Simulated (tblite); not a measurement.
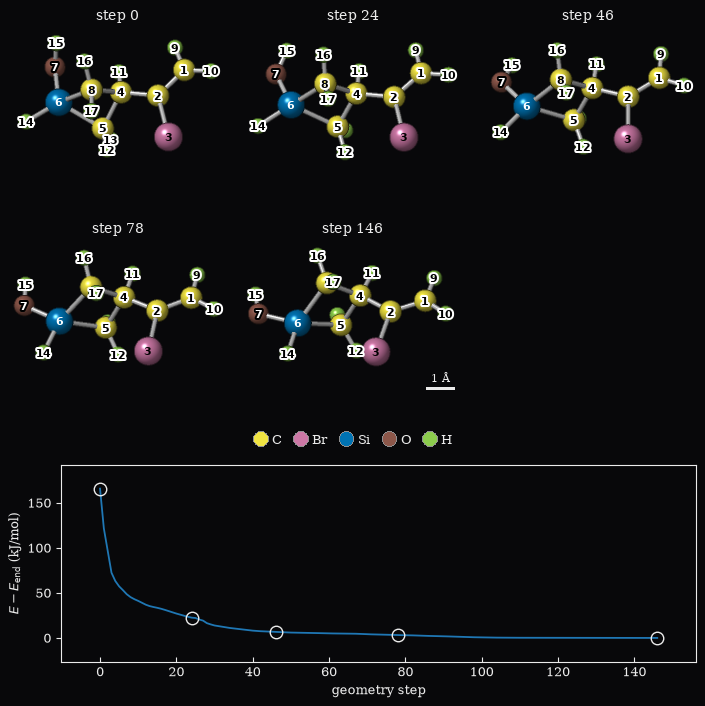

Frames of a relaxation of C5H9BrOSi, marked on the history of the run. Style: ball-and-stick. Shown at a tilt.

The calculation used GFN2-xTB geometry optimisation, gas phase (tblite 0.8.0). 

### Describe the path.

H15 moves most after the best rigid fit: 1.92 Å. Largest moves by element: H 1.92 Å, O 1.89 Å, Br 1.00 Å, C 0.84 Å, Si 0.56 Å. Among the contacts that change: Br3–Si6 4.667 → 3.490 Å, C5–C8 2.063 → 2.365 Å, Si6–O7 1.705 → 1.626 Å, C5–Si6 1.858 → 1.915 Å. Bond angles that change, for instance: O7–Si6–H14 119.2° → 101.5°, C5–C4–C8 85.6° → 99.5°, Si6–O7–H15 110.2° → 122.4°. Among other motions, torsion angles change about Si6–O7 by about 75°, C4–C5 by about 60°, C5–Si6 by about 50°. Over 146 geometry steps the energy falls by 165.8 kJ/mol. The run took 2.2 s on 1 thread of Arm Neoverse N1, with other jobs on the host. From step 0 to 24: O7 moves most (0.62 Å), energy −143.3 kJ/mol. From step 24 to 46: H15 moves most (0.71 Å), energy −16.0 kJ/mol. From step 46 to 78: H15 moves most (0.68 Å), energy −3.37 kJ/mol. From step 78 to 146: H12 moves most (0.42 Å), energy −3.19 kJ/mol.

```tsv
step	E − E(0), kJ/mol
0	0.00
1	-44.18
2	-69.13
3	-93.39
4	-102.56
5	-108.49
6	-112.74
7	-117.26
8	-120.48
9	-122.77
10	-124.64
17	-134.63
24	-143.26
31	-152.67
39	-157.21
46	-159.23
53	-160.07
60	-160.73
67	-161.13
74	-162.04
82	-162.96
89	-163.81
96	-164.85
103	-165.39
110	-165.59
117	-165.63
125	-165.67
132	-165.72
139	-165.77
146	-165.79
```
